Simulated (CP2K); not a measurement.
**C2H4SSi (SMILES C#C[SiH2]S): GFN0-xTB**

What is the energy difference between two shapes of C2H4SSi at GFN0-xTB? 

The calculation is run with CP2K 2026.2.

2 further runs of the same task are left out: 2 that didn't finish.

## (1) Starting point

C2H4SSi: 8 atoms, total charge 0, spin state singlet. As SMILES, `C#C[SiH2]S`. Geometry: relaxed at GFN2-xTB. This is one conformer, not always the lowest.

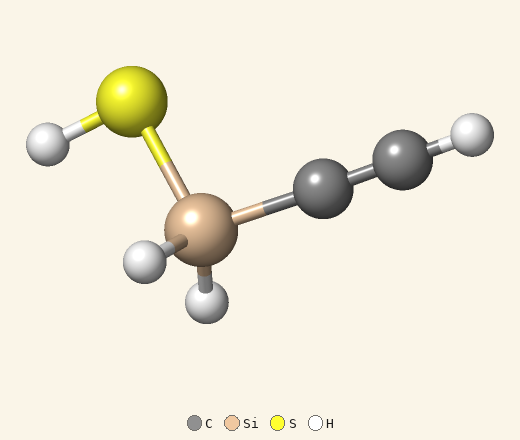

The structure, seen from a chosen angle (carbon grey, silicon light orange, sulfur yellow, hydrogen white).

## (2) A single-point energy at GFN0-xTB

mol.inp

```
&GLOBAL
   PROJECT mol
   RUN_TYPE ENERGY
   PRINT_LEVEL MEDIUM
&END GLOBAL

&FORCE_EVAL
   METHOD Quickstep
   &DFT
      CHARGE 0
      MULTIPLICITY 1
      # Quickstep
      &QS
         METHOD XTB
         EPS_DEFAULT 1.0E-10
         &XTB
            GFN_TYPE 0
            CHECK_ATOMIC_CHARGES F
         &END XTB
      &END QS
      # no periodic images
      &POISSON
         PERIODIC NONE
         POISSON_SOLVER ANALYTIC
      &END POISSON
      &SCF
         SCF_GUESS ATOMIC
         EPS_SCF 1.0E-07
         MAX_SCF 150
         ADDED_MOS 8
         &DIAGONALIZATION
            ALGORITHM STANDARD
         &END DIAGONALIZATION
         &MIXING
            METHOD DIRECT_P_MIXING
            ALPHA 0.4
         &END MIXING
         &SMEAR ON
            METHOD FERMI_DIRAC
            ELECTRONIC_TEMPERATURE [K] 300
         &END SMEAR
      &END SCF
      # extra output
      &PRINT
         &MOMENTS
            PERIODIC F
            REFERENCE COM
            MAX_MOMENT 1
         &END MOMENTS
         &MO ON
            ENERGIES T
            OCCUPATION_NUMBERS T
            NDIGITS 6
            &EACH
               QS_SCF 0
            &END EACH
            ADD_LAST NUMERIC
         &END MO
         &HIRSHFELD OFF
         &END HIRSHFELD
      &END PRINT
   &END DFT
   &SUBSYS
      &CELL
         ABC [angstrom] 18.8 21 20.3
         PERIODIC NONE
      &END CELL
      &COORD
         UNIT bohr
         C      0.3083277     3.3572496    -2.9623725
         C      0.4219569     1.8367004    -1.2791934
         Si     0.5459041    -0.5532362     1.2450650
         S     -2.3464540    -3.2602878     0.2503698
         H      0.2100242     4.6931159    -4.4313322
         H     -0.1169363     0.5371735     3.6897281
         H      2.9705739    -1.8674652     1.2501294
         H     -1.9933965    -4.7432693     2.2375869
      &END COORD
      &TOPOLOGY
         &CENTER_COORDINATES
         &END CENTER_COORDINATES
      &END TOPOLOGY
   &END SUBSYS
&END FORCE_EVAL
```

On the command line:

```sh
$ OMP_NUM_THREADS=1 cp2k.psmp mol.inp > mol.out
```

What it wrote:

```text
CP2K| version string:                                       CP2K version 2026.2
[...]
 GLOBAL| Method name                                                        CP2K
[...]
 GLOBAL| Run type                                                         ENERGY
[...]
                             - Atoms:                                          8
[...]
                             - Spherical basis functions:                     34
[...]
 Number of electrons:                                                         22
[...]
  Fermi energy:                                                -0.29313432671801
[...]
 TB_DIPOLE| Moment [Debye]          1.20950172       0.32706535       1.23733823
 TB_DIPOLE| Derivative [a.u.]       0.00000000       0.00000000       0.00000000
[...]
 ENERGY| Total FORCE_EVAL ( QS ) energy [hartree]            -11.520132576501981
[...]
```

It took 0.22 s on 1 thread of Arm Neoverse V2, shared host.

## (3) The distorted shape

calc.inp

```
&FORCE_EVAL
    METHOD QS
    &DFT
        &QS
            METHOD XTB
            EPS_DEFAULT 1.0E-10
            &XTB
                GFN_TYPE 0
                CHECK_ATOMIC_CHARGES F
            &END XTB
        &END QS
        &POISSON
            PERIODIC NONE
            POISSON_SOLVER ANALYTIC
        &END POISSON
        &SCF
            SCF_GUESS ATOMIC
            EPS_SCF 1.0E-07
            MAX_SCF 150
            ADDED_MOS 8
            &DIAGONALIZATION
                ALGORITHM STANDARD
            &END DIAGONALIZATION
            &MIXING
                METHOD DIRECT_P_MIXING
                ALPHA 0.4
            &END MIXING
            &SMEAR ON
                METHOD FERMI_DIRAC
                ELECTRONIC_TEMPERATURE [K] 300
            &END SMEAR
        &END SCF
        &PRINT
            &MOMENTS
                PERIODIC F
                REFERENCE COM
                MAX_MOMENT 1
            &END MOMENTS
            &MO ON
                ENERGIES T
                OCCUPATION_NUMBERS T
                NDIGITS 6
                &EACH
                    QS_SCF 0
                &END EACH
                ADD_LAST NUMERIC
            &END MO
            &HIRSHFELD OFF
            &END HIRSHFELD
        &END PRINT
    &END DFT
    &SUBSYS
        &CELL
            ABC 18.9 21 20.3
            PERIODIC NONE
        &END CELL
        &COORD
            UNIT bohr
            C      0.4438815     3.3234273    -2.9522473
            C      0.5612430     1.7511865    -1.1810127
            Si     0.5336246    -0.5054734     1.2816538
            S     -2.3243518    -3.3272087     0.1944925
            H      0.1732747     4.6395687    -4.3343873
            H     -0.2167421     0.5751438     3.7634538
            H      3.0614716    -1.8006293     1.2551769
            H     -1.9304497    -4.7857862     2.3524520
        &END COORD
        &TOPOLOGY
            &CENTER_COORDINATES
            &END CENTER_COORDINATES
        &END TOPOLOGY
    &END SUBSYS
&END FORCE_EVAL

&GLOBAL
    PROJECT_NAME calc
    RUN_TYPE ENERGY
    PRINT_LEVEL MEDIUM
&END GLOBAL
```

On the command line:

```sh
$ OMP_NUM_THREADS=1 cp2k.psmp -i calc.inp -o calc.out
```

What it wrote:

```text
CP2K| version string:                                       CP2K version 2026.2
[...]
 GLOBAL| Method name                                                        CP2K
[...]
 GLOBAL| Run type                                                         ENERGY
[...]
                             - Atoms:                                          8
[...]
                             - Spherical basis functions:                     34
[...]
 Number of electrons:                                                         22
[...]
  Fermi energy:                                                -0.30785545702032
[...]
 TB_DIPOLE| Moment [Debye]          1.08907935       1.24940957       0.71058800
 TB_DIPOLE| Derivative [a.u.]       0.00000000       0.00000000       0.00000000
[...]
 ENERGY| Total FORCE_EVAL ( QS ) energy [hartree]            -11.508136665405594
[...]
```

Wall time 0.2 s (1 thread of Arm Neoverse V2, shared host).

## (4) Outcome

Level: GFN0-xTB.

```
                                                  quantity         value
                                 first shape: total energy  -11.52013 Eh
    first shape: dipole moment (from atomic charges alone)        1.76 D
                                  first shape: HOMO energy     -11.45 eV
                                  first shape: LUMO energy      -7.07 eV
                                first shape: HOMO–LUMO gap       4.38 eV
                            first shape: dispersion energy  -6.07 kJ/mol
                             distorted shape: total energy  -11.50814 Eh
distorted shape: dipole moment (from atomic charges alone)        1.80 D
                              distorted shape: HOMO energy     -11.43 eV
                              distorted shape: LUMO energy      -7.47 eV
                            distorted shape: HOMO–LUMO gap       3.96 eV
                        distorted shape: dispersion energy  -6.04 kJ/mol
                    energy change with the atoms displaced      0.326 eV
```

In words: With the atoms displaced the energy rises by 0.33 eV (7.5 kcal/mol). The first shape isn't relaxed at this level, so the change isn't measured from a minimum. The dipole (first shape) comes from point charges on the atoms alone, without atomic dipoles, so it is partial. The dipole (distorted shape) comes from point charges on the atoms alone, without atomic dipoles, so it is partial.
